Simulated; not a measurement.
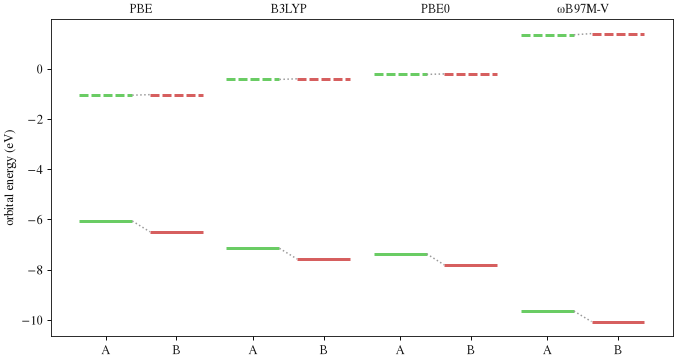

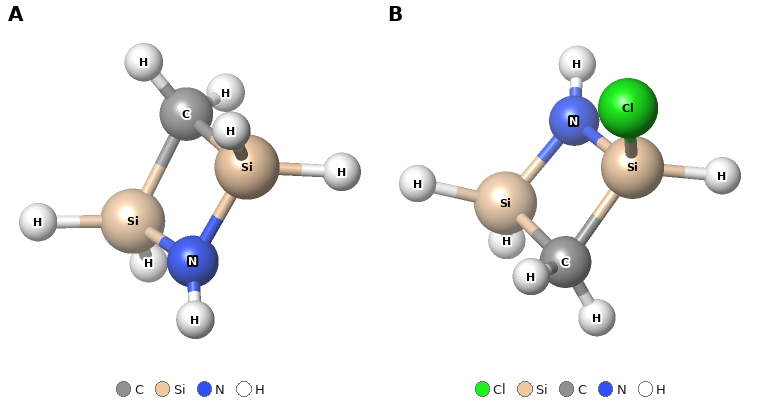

One change: A, CH₇NSi₂ (SMILES C1[SiH2]N[SiH2]1), becomes B, CH₆ClNSi₂ (SMILES Cl[Si@H]1C[SiH2]N1). H on Si is replaced by Cl. HOMO (solid) and LUMO (dashed) computed in def2-TZVPP at PBE0-D4/def2-TZVP geometries, both minima by their frequencies, gas phase. Empty levels above zero depend strongly on the basis.

What does the change do to HOMO and LUMO?

PBE: the HOMO falls by 0.43 eV, the LUMO rises by 0.02 eV, and the separation goes from 5.01 to 5.46 eV. B3LYP: the HOMO falls by 0.43 eV, the LUMO rises by 0.03 eV, and the separation goes from 6.73 to 7.18 eV. PBE0: the HOMO falls by 0.44 eV, the LUMO rises by 0.02 eV, and the separation goes from 7.15 to 7.61 eV. ωB97M-V: the HOMO falls by 0.42 eV, the LUMO rises by 0.05 eV, and the separation goes from 11.00 to 11.47 eV.

Do the functionals agree on the effect?

They agree on the direction for both levels; the HOMO shift lies between −0.44 and −0.42 eV and the LUMO shift between 0.02 and 0.05 eV, while the separations themselves differ by up to 6.0 eV between functionals.
